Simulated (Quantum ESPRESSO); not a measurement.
# Ionisation energy and electron affinity at BN(110), part 2 of 6

Wanted: ionisation energy, electron affinity and surface tilt of BN(110).

Quantum ESPRESSO 7.5; plane-wave DFT, PBE, GBRV ultrasoft pseudopotentials.

So far: Set-up; Ground state of the ideal slab; Electrostatic potential of the ideal slab; Macroscopic average.

### Step 5. Relaxing the ions

Both faces relax; the three middle layers are held, so that the slab's middle stays bulk-like.

relax.in reads:

```
&control
  prefix = 'relax'
  outdir = './out'
  pseudo_dir = './pseudo'
  nstep = 60
  forc_conv_thr = 0.001
  calculation = 'relax'
/
&system
  ibrav = 0
  nat = 18
  ntyp = 2
  ecutwfc = 40
  ecutrho = 200
  occupations = 'smearing'
  smearing = 'fd'
  degauss = 0.002
/
&electrons
  conv_thr = 1e-07
  mixing_beta = 0.4
  electron_maxstep = 120
  mixing_mode = 'plain'
/
&ions
/
ATOMIC_SPECIES
  B   10.8100  b_pbe_v1.4.uspp.F.UPF
  N   14.0070  n_pbe_v1.2.uspp.F.UPF
CELL_PARAMETERS angstrom
  3.63000000000000 0.00000000000000 0.00000000000000
  0.00000000000000 2.56679761570717 0.00000000000000
  0.00000000000000 0.00000000000000 26.26719046282867
ATOMIC_POSITIONS crystal
  B   0.000000000000 0.000000000000 0.304562454493
  N   0.250000000000 0.500000000000 0.304562454493
  B   0.500000000000 0.500000000000 0.353421840870
  N   0.750000000000 0.000000000000 0.353421840870
  B   0.000000000000 0.000000000000 0.402281227247
  N   0.250000000000 0.500000000000 0.402281227247
  B   0.500000000000 0.500000000000 0.451140613623 0 0 0
  N   0.750000000000 0.000000000000 0.451140613623 0 0 0
  B   0.000000000000 0.000000000000 0.500000000000 0 0 0
  N   0.250000000000 0.500000000000 0.500000000000 0 0 0
  B   0.500000000000 0.500000000000 0.548859386377 0 0 0
  N   0.750000000000 0.000000000000 0.548859386377 0 0 0
  B   0.000000000000 0.000000000000 0.597718772753
  N   0.250000000000 0.500000000000 0.597718772753
  B   0.500000000000 0.500000000000 0.646578159130
  N   0.750000000000 0.000000000000 0.646578159130
  B   0.000000000000 0.000000000000 0.695437545507
  N   0.250000000000 0.500000000000 0.695437545507
K_POINTS automatic
  4 6 1 0 0 0
```

On the command line:

```console
$ OMP_NUM_THREADS=1 mpirun -n 4 pw.x -nk 2 -in relax.in > relax.out
```

The program printed:

```text
[banner, memory and clock lines left out]
Program PWSCF v.7.5 starts
[citation notice left out]

[...]
Message from routine setup:
[...]
bravais-lattice index     =            0
     lattice parameter (alat)  =       6.8597  a.u.
     unit-cell volume          =    1651.6137 (a.u.)^3
     number of atoms/cell      =           18
     number of atomic types    =            2
     number of electrons       =        72.00
     number of Kohn-Sham states=           43
     kinetic-energy cutoff     =      40.0000  Ry
     charge density cutoff     =     200.0000  Ry
     scf convergence threshold =      1.0E-07
     mixing beta               =       0.4000
     number of iterations used =            8  plain     mixing
     energy convergence thresh.=      1.0E-04
     force convergence thresh. =      1.0E-03
     Exchange-correlation= SLA  PW   PBE  PBE
                           (   1   4   3   4   0   0   0)
     nstep                     =           60

[...]
PseudoPot. # 1 for B  read from file:
     ./pseudo/b_pbe_v1.4.uspp.F.UPF
     Pseudo is Ultrasoft + core correction, Zval =  3.0
     Generated by new atomic code, or converted to UPF format
     Using radial grid of  781 points,  4 beta functions with:
                l(1) =   0
                l(2) =   0
                l(3) =   1
                l(4) =   1
     Q(r) pseudized with  8 coefficients,  rinner =    1.100   1.100   1.100

     PseudoPot. # 2 for N  read from file:
     ./pseudo/n_pbe_v1.2.uspp.F.UPF
     Pseudo is Ultrasoft + core correction, Zval =  5.0
     Generated by new atomic code, or converted to UPF format
     Using radial grid of  729 points,  4 beta functions with:
                l(1) =   0
                l(2) =   0
                l(3) =   1
                l(4) =   1
     Q(r) pseudized with  8 coefficients,  rinner =    0.900   0.900   0.900

     atomic species   valence    mass     pseudopotential
     B                 3.00    10.81000     B ( 1.00)
     N                 5.00    14.00700     N ( 1.00)

      4 Sym. Ops. (no inversion) found

[...]
number of k points=    12  Fermi-Dirac smearing, width (Ry)=  0.0020
[...]
Dense  grid:    78793 G-vectors     FFT dimensions: (  32,  24, 225)

     Smooth grid:    56379 G-vectors     FFT dimensions: (  27,  20, 200)

     Initial potential from superposition of free atoms

     starting charge      71.9974, renormalised to      72.0000

     negative rho (up, down):  6.506E-05 0.000E+00
     Starting wfcs are   72 randomized atomic wfcs

     per-process dynamical memory:    52.8 Mb

     Self-consistent Calculation

     iteration #  1     ecut=    40.00 Ry     beta= 0.40
     Davidson diagonalization with overlap
     ethr =  1.00E-02,  avg # of iterations =  2.2

     negative rho (up, down):  7.617E-05 0.000E+00

     total energy              =    -239.53289139 Ry
     estimated scf accuracy    <       2.60913157 Ry

     iteration #  2     ecut=    40.00 Ry     beta= 0.40
[...]
negative rho (up, down):  1.803E-04 0.000E+00

[...]
total energy              =    -239.96701583 Ry
     estimated scf accuracy    <       0.24748194 Ry

     iteration #  3     ecut=    40.00 Ry     beta= 0.40
[...]
negative rho (up, down):  2.600E-04 0.000E+00

[...]
total energy              =    -239.98799952 Ry
     estimated scf accuracy    <       0.09781545 Ry

     iteration #  4     ecut=    40.00 Ry     beta= 0.40
[...]
negative rho (up, down):  3.302E-04 0.000E+00

[...]
total energy              =    -239.99234533 Ry
     estimated scf accuracy    <       0.02783117 Ry

     iteration #  5     ecut=    40.00 Ry     beta= 0.40
[...]
negative rho (up, down):  3.633E-04 0.000E+00

[...]
total energy              =    -239.99513830 Ry
     estimated scf accuracy    <       0.00145736 Ry

     iteration #  6     ecut=    40.00 Ry     beta= 0.40
[...]
negative rho (up, down):  3.811E-04 0.000E+00

[...]
total energy              =    -239.99517152 Ry
     estimated scf accuracy    <       0.00043425 Ry

[...]
iteration #  9     ecut=    40.00 Ry     beta= 0.40
[...]
negative rho (up, down):  4.013E-04 0.000E+00

[...]
total energy              =    -239.99527149 Ry
     estimated scf accuracy    <       0.00000099 Ry

     iteration # 10     ecut=    40.00 Ry     beta= 0.40
[...]
negative rho (up, down):  4.034E-04 0.000E+00

[...]
total energy              =    -239.99527107 Ry
     estimated scf accuracy    <       0.00000116 Ry

     iteration # 11     ecut=    40.00 Ry     beta= 0.40
[...]
negative rho (up, down):  4.046E-04 0.000E+00

[...]
total energy              =    -239.99527144 Ry
     estimated scf accuracy    <       0.00000050 Ry

     iteration # 12     ecut=    40.00 Ry     beta= 0.40
[...]
negative rho (up, down):  4.064E-04 0.000E+00

[...]
End of self-consistent calculation

          k = 0.0000 0.0000 0.0000 (  6987 PWs)   bands (ev):

   -18.6503 -18.0319 -17.1225 -15.9662 -14.6601 -13.6005 -13.3128 -12.7284
   -12.6977  -7.4336  -6.9230  -6.6628  -6.6584  -5.9496  -5.5240  -5.3318
    -4.6875  -4.0617  -3.9791  -3.4529  -2.9399  -2.9125  -2.8312  -2.2275
    -1.6197  -1.3694  -1.3597  -0.4418   0.0387   0.1354   0.3456   0.9031
     1.2953   1.3323   1.3578   1.5612   4.5087   4.6235   6.2487   7.0180
     7.0860   7.8373   7.9389

          k = 0.0000 0.2357 0.0000 (  7046 PWs)   bands (ev):

   -18.2093 -17.5988 -16.7047 -15.5756 -14.3194 -13.3672 -13.1954 -12.5469
   -12.5037  -7.0725  -6.6111  -6.4152  -6.4034  -5.6646  -5.2982  -5.0900
    -5.0502  -4.5416  -4.4224  -3.8757  -3.7740  -3.7648  -2.8503  -2.7717
    -2.7013  -1.8854  -1.6829  -1.4445  -1.0927  -0.7106  -0.4788  -0.4458
    -0.2703   0.0391   1.0754   1.1274   4.5724   4.6558   7.4609   7.7729
     7.9526   8.7145   8.9583

[...]
the Fermi energy is     2.9954 ev

!    total energy              =    -239.99527147 Ry
     estimated scf accuracy    <       0.00000004 Ry
[...]
N                0.2497014552        0.5000000000        0.5975070641
B                0.4980471904        0.5000000000        0.6471036358
N                0.7428389781        0.0000000000        0.6477080159
B                0.0282587495        0.0000000000        0.6924378906
N                0.2288986021        0.5000000000        0.6968800152

[...]
NEW-OLD atomic charge density approx. for the potential

     negative rho (up, down):  4.884E-04 0.000E+00

     per-process dynamical memory:    61.0 Mb

[...]
!    total energy              =    -240.12178898 Ry
[...]
Total force =     0.165787     Total SCF correction =     0.000878
[...]
number of bfgs steps    =   1
[...]
energy             new  =    -240.1217889845 Ry
[...]
new trust radius        =       0.1724469305 bohr
[...]
!    total energy              =    -240.14739055 Ry
[...]
Total force =     0.074245     Total SCF correction =     0.000646
[...]
number of bfgs steps    =   2
[...]
energy             new  =    -240.1473905484 Ry
[...]
new trust radius        =       0.0534640907 bohr
[...]
!    total energy              =    -240.15200481 Ry
[...]
Total force =     0.043380     Total SCF correction =     0.000161
[...]
number of bfgs steps    =   3
[...]
energy             new  =    -240.1520048106 Ry
[...]
new trust radius        =       0.0413111768 bohr
[...]
!    total energy              =    -240.15395706 Ry
[...]
Total force =     0.018596     Total SCF correction =     0.000113
[...]
number of bfgs steps    =   4
[...]
energy             new  =    -240.1539570558 Ry
[...]
new trust radius        =       0.0123578656 bohr
[...]
!    total energy              =    -240.15426400 Ry
[...]
Total force =     0.015075     Total SCF correction =     0.000093
[...]
number of bfgs steps    =   5
[...]
energy             new  =    -240.1542639993 Ry
[...]
new trust radius        =       0.0135936522 bohr
[...]
!    total energy              =    -240.15457636 Ry
[...]
Total force =     0.012548     Total SCF correction =     0.000042
[...]
number of bfgs steps    =   6
[...]
energy             new  =    -240.1545763598 Ry
[...]
new trust radius        =       0.0203904783 bohr
[...]
!    total energy              =    -240.15496406 Ry
[...]
Total force =     0.011219     Total SCF correction =     0.000075
[...]
number of bfgs steps    =   7
[...]
energy             new  =    -240.1549640555 Ry
[...]
new trust radius        =       0.0305857174 bohr
[...]
Self-consistent Calculation

     iteration #  1     ecut=    40.00 Ry     beta= 0.40
     Davidson diagonalization with overlap
     ethr =  1.00E-06,  avg # of iterations =  5.3

     negative rho (up, down):  4.734E-04 0.000E+00

     total energy              =    -240.15526247 Ry
     estimated scf accuracy    <       0.00073133 Ry

[...]
iteration #  8     ecut=    40.00 Ry     beta= 0.40
[...]
negative rho (up, down):  4.800E-04 0.000E+00

[...]
End of self-consistent calculation

          k = 0.0000 0.0000 0.0000 (  6987 PWs)   bands (ev):

   -19.0629 -18.5292 -17.7485 -16.6158 -15.1962 -14.0709 -13.6966 -13.4663
   -13.4438  -7.8579  -7.4294  -7.0817  -7.0779  -6.5929  -5.7759  -5.7325
    -5.3144  -4.1967  -4.1291  -3.9682  -3.7359  -3.4000  -3.2486  -3.2413
    -2.4332  -1.8703  -1.8195  -1.4495  -0.6458  -0.3305  -0.1525  -0.0661
     0.4010   0.7104   1.0987   1.2114   5.6295   6.3204   6.6141   6.9267
     7.4084   7.9293   8.0465

          k = 0.0000 0.2357 0.0000 (  7046 PWs)   bands (ev):

   -18.6223 -18.0981 -17.3344 -16.2294 -14.8580 -13.8208 -13.5766 -13.3217
   -13.3162  -7.4972  -7.0989  -6.8442  -6.7996  -6.2912  -5.6062  -5.5716
    -5.4394  -5.2728  -5.0054  -4.7273  -4.0408  -3.9517  -3.8042  -3.2203
    -3.0387  -2.8179  -2.1075  -1.9534  -1.8370  -1.4524  -1.2294  -1.0424
    -0.7622  -0.3057   0.6944   0.8119   6.1989   6.3781   7.4267   7.8207
     8.0567   8.3261   8.6875

[...]
the Fermi energy is     2.4740 ev

!    total energy              =    -240.15534974 Ry
     estimated scf accuracy    <          7.7E-10 Ry
     smearing contrib. (-TS)   =       0.00000000 Ry
     internal energy E=F+TS    =    -240.15534974 Ry

     The total energy is F=E-TS. E is the sum of the following terms:
     one-electron contribution =   -5094.11676729 Ry
     hartree contribution      =    2573.46186415 Ry
     xc contribution           =     -76.54836275 Ry
     ewald contribution        =    2357.04791614 Ry

     convergence has been achieved in   8 iterations

     negative rho (up, down):  4.800E-04 0.000E+00

     Forces acting on atoms (cartesian axes, Ry/au):

     atom    1 type  1   force =     0.00165124    0.00000000    0.00357626
     atom    2 type  2   force =     0.00140119    0.00000000   -0.00491423
     atom    3 type  1   force =    -0.00100744   -0.00000000    0.00126297
     atom    4 type  2   force =     0.00200101   -0.00000000    0.00421459
     atom    5 type  1   force =     0.00005154    0.00000000    0.00202441
     atom    6 type  2   force =     0.00065045    0.00000000    0.00155115
     atom    7 type  1   force =    -0.00365304   -0.00000000   -0.00380916
     atom    8 type  2   force =    -0.00336792    0.00000000   -0.00277382
     atom    9 type  1   force =     0.00375342    0.00000000    0.00000000
     atom   10 type  2   force =     0.00079252    0.00000000    0.00000000
     atom   11 type  1   force =    -0.00365304    0.00000000    0.00380916
     atom   12 type  2   force =    -0.00336792   -0.00000000    0.00277382
     atom   13 type  1   force =     0.00005154    0.00000000   -0.00202441
     atom   14 type  2   force =     0.00065045    0.00000000   -0.00155115
     atom   15 type  1   force =    -0.00100744    0.00000000   -0.00126297
     atom   16 type  2   force =     0.00200101    0.00000000   -0.00421459
     atom   17 type  1   force =     0.00165124    0.00000000   -0.00357626
     atom   18 type  2   force =     0.00140119    0.00000000    0.00491423

     Total force =     0.012078     Total SCF correction =     0.000054
     Energy error            =      3.9E-04 Ry
     Gradient error          =      4.9E-03 Ry/Bohr

     number of scf cycles    =   9
     number of bfgs steps    =   8

     energy             old  =    -240.1549640555 Ry
     energy             new  =    -240.1553497401 Ry

     CASE: energy            _new < energy            _old

     new trust radius        =       0.0159327145 bohr
     new conv_thr            =       0.0000000039 Ry

ATOMIC_POSITIONS (crystal)
B                0.0488232563       -0.0000000000        0.3131578830
N                0.2316314696        0.5000000000        0.3053358912
B                0.5012123624        0.5000000000        0.3514430817
N                0.7429232390       -0.0000000000        0.3522310642
B                0.0018552353        0.0000000000        0.4027993997
N                0.2505601153        0.5000000000        0.4024657981
B                0.5000000000        0.5000000000        0.4511406136    0   0   0
N                0.7500000000        0.000
```

Elapsed: 2.9 min, on 4 MPI ranks of Arm Neoverse V1, shared host; peak memory 0.4 GiB.

Relaxation path:

```csv
step,energy less that of the first step (eV),largest force (eV/Å)
1,0.0000,6.2846
2,-1.7214,2.6241
3,-2.0697,0.8533
4,-2.1325,0.6404
5,-2.1590,0.2500
6,-2.1632,0.1753
7,-2.1675,0.1432
8,-2.1727,0.1100
9,-2.1780,0.1314
10,-2.1802,0.1357
11,-2.1817,0.0783
12,-2.1821,0.0275
```

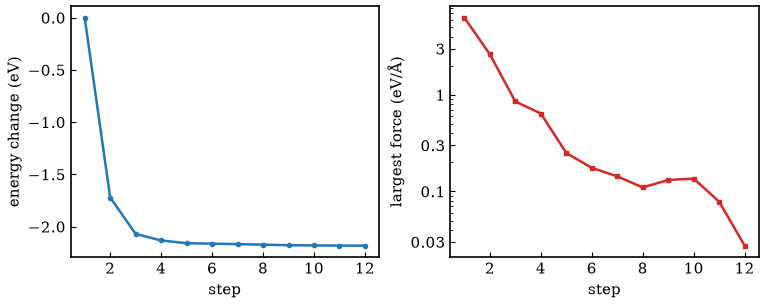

Energy and largest force along the relaxation.

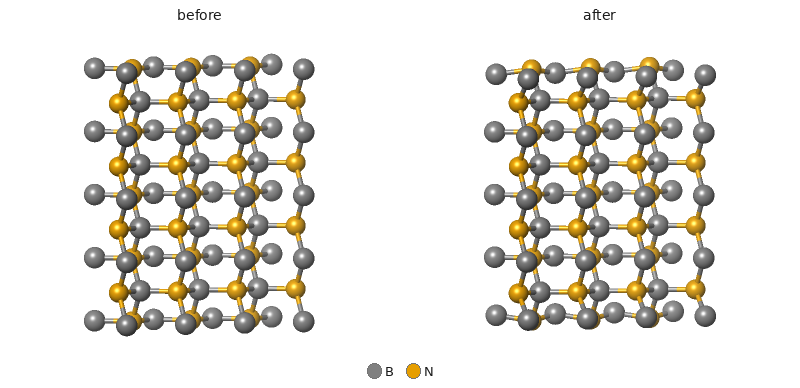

The structure before and after the relaxation, drawn at the same scale.

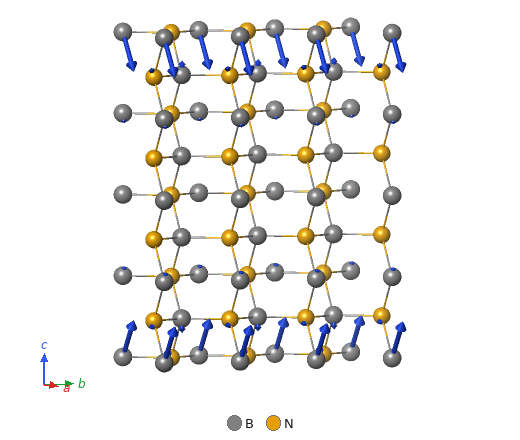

Displacements in the relaxation, exaggerated; the longest in the cell stands for 0.30 Å. 1×3×1 cells are drawn. Some periodic images of atoms are drawn too.

The atoms that moved most (Å):

| atom | dx | dy | dz | length |
| --- | --- | --- | --- | --- |
| B17 | 0.182 | 0.000 | -0.233 | 0.295 |
| B1 | 0.182 | 0.000 | 0.233 | 0.295 |
| N18 | -0.062 | 0.000 | -0.020 | 0.065 |
| N2 | -0.062 | 0.000 | 0.020 | 0.065 |
| B3 | 0.006 | 0.000 | -0.048 | 0.048 |
| B15 | 0.006 | 0.000 | 0.048 | 0.048 |
| N4 | -0.021 | 0.000 | -0.024 | 0.032 |
| N16 | -0.021 | 0.000 | 0.024 | 0.032 |

Final coordinates:

```cif
data_structure
_symmetry_space_group_name_H-M 'P 1'
_symmetry_Int_Tables_number 1
_cell_length_a 3.6300
_cell_length_b 2.5668
_cell_length_c 26.2672
_cell_angle_alpha 90.000
_cell_angle_beta 90.000
_cell_angle_gamma 90.000
_cell_volume 244.74
loop_
_atom_site_label
_atom_site_type_symbol
_atom_site_fract_x
_atom_site_fract_y
_atom_site_fract_z
_atom_site_occupancy
B1 B 0.05019 0.00000 0.31342 1
N2 N 0.23296 0.50000 0.30531 1
B3 B 0.50172 0.50000 0.35161 1
N4 N 0.74408 0.00000 0.35252 1
B5 B 0.00212 0.00000 0.40298 1
N6 N 0.25085 0.50000 0.40259 1
B7 B 0.50000 0.50000 0.45114 1
N8 N 0.75000 0.00000 0.45114 1
B9 B 0.00000 0.00000 0.50000 1
N10 N 0.25000 0.50000 0.50000 1
B11 B 0.50000 0.50000 0.54886 1
N12 N 0.75000 0.00000 0.54886 1
B13 B 0.00212 0.00000 0.59702 1
N14 N 0.25085 0.50000 0.59741 1
B15 B 0.50172 0.50000 0.64839 1
N16 N 0.74408 0.00000 0.64748 1
B17 B 0.05019 0.00000 0.68658 1
N18 N 0.23296 0.50000 0.69469 1
```

The relaxation lowers the energy by 121 meV an atom. On the free atoms the largest force ends at 0.027 eV/Å.

Read from the output:

| Item | Value |
| --- | --- |
| free energy | -3267.4841 eV |
| Fermi energy | 2.449 eV |

The program's own clock; routines nest. Time by routine:

| routine | wall time (s) | calls |
| --- | --- | --- |
| PWSCF | 175.9 | 1 |
| electrons | 169.3 | 12 |
| c_bands | 145.7 | 92 |
| cegterg | 138.4 | 552 |
| h_psi | 87.99 | 2329 |
| fftw | 65.55 | 149632 |
| vloc_psi | 60.7 | 2329 |
| calbec | 21.23 | 3169 |
| sum_band | 18.98 | 92 |
| h_psi:calbec | 13.67 | 2329 |
| add_vuspsi | 13.35 | 2329 |
| s_psi | 13.26 | 2329 |
| forces | 4.61 | 12 |
| cdiaghg | 4.24 | 2251 |

[end of part 2 of 6]

[Logs are printed without paths, hosts, clocks, repeated set-up lines and the standing remarks that a program may print on its own settings, such as how far it seeks lower states.]

[Hosts, paths, dates, database ids (printed as entryN), source tags and the programs' standing remarks are cut or masked in the printed files.]

[Maps of the electrostatic potential energy from the unnamed code leave out the sawtooth potential of an applied field or a dipole correction, so their vacuum need not be flat; planar profiles and work functions include it.]
